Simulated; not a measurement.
## Ligand exchange: C4H7F + Al(CH3)2(OH) → C4H8O + Al(CH3)2F

Species: C4H7F `FC1CCC1`, singlet; Al(CH3)2(OH), singlet; C4H8O (cyclobutanol) `OC1CCC1`, singlet; Al(CH3)2F, singlet. The partners trade F for OH: C–F and Al–OH bonds give way to C–OH and Al–F.

Shapes, held fixed at every level: PBE0-D4/def2-TZVP. Flexible molecules stand in one conformer, not always the lowest. Programs: an electronic-structure code. Electronic energies: no zero-point or thermal term.

```json
{"level": "HF/def2-TZVPP", "kind": "Hartree–Fock", "ΔE (kJ/mol)": "-42.3", "less CCSD(T)/CBS estimate": "+4.7", "core time (sum over the molecules)": "–"}
{"level": "r2SCAN-D4/def2-TZVPP", "kind": "meta-GGA", "ΔE (kJ/mol)": "-41.4", "less CCSD(T)/CBS estimate": "+5.6", "core time (sum over the molecules)": "63 s"}
{"level": "BHLYP-D4/def2-TZVPP", "kind": "global hybrid", "ΔE (kJ/mol)": "-43.3", "less CCSD(T)/CBS estimate": "+3.7", "core time (sum over the molecules)": "37 s"}
{"level": "r2SCAN0-D4/def2-TZVPP", "kind": "global hybrid", "ΔE (kJ/mol)": "-43.0", "less CCSD(T)/CBS estimate": "+4.0", "core time (sum over the molecules)": "64 s"}
{"level": "wB97M-V/def2-TZVPP", "kind": "range-separated hybrid", "ΔE (kJ/mol)": "-42.5", "less CCSD(T)/CBS estimate": "+4.5", "core time (sum over the molecules)": "2.4 min"}
{"level": "wB97X-V/def2-TZVPP", "kind": "range-separated hybrid", "ΔE (kJ/mol)": "-42.6", "less CCSD(T)/CBS estimate": "+4.4", "core time (sum over the molecules)": "1.8 min"}
{"level": "CCSD/def2-SVP", "kind": "coupled cluster or CI", "ΔE (kJ/mol)": "-51.9", "less CCSD(T)/CBS estimate": "-4.9", "core time (sum over the molecules)": "–"}
{"level": "CCSD(T)/CBS estimate", "kind": "coupled cluster or CI", "ΔE (kJ/mol)": "-47.0", "less CCSD(T)/CBS estimate": "0.0", "core time (sum over the molecules)": "29 min"}
```

The highest level, CCSD(T)/CBS estimate, gives ΔE = -47.0 kJ/mol; the levels span -51.9 to -41.4. The column of differences is taken from that level and isn't an error. No measured value is set beside it here. The CBS estimate extrapolates MP2 from def2-TZVPP and def2-QZVPP and adds CCSD(T) − MP2 in the triple-zeta set, cores frozen. Core time is wall time times threads, on shared x86 and Arm servers, and rough.

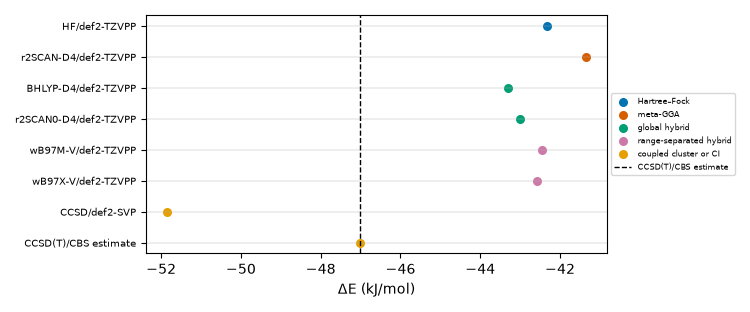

The values of the table, level by level.

Timing: 30 of the runs behind this (inputs of 10 to 13 atoms) needed 2 s to 3.5 min of wall time each (median 7.3 s), on 2 to 4 threads of Arm Neoverse V2 (where recorded). Of these: BHLYP-D4/def2-TZVPP single point (4 runs), 2 to 6.5 s each; r2SCAN-D4/def2-TZVPP single point (4 runs), 3.5 to 11 s each; wB97M-V/def2-TZVPP single point (4 runs), 7.5 to 25 s each; CCSD(T)/def2-TZVPP single point (4 runs), 42 s to 3.5 min each. The times give a sense of scale, and aren't a controlled comparison. Some hosts were shared, so the times are rough. The program was a development build.
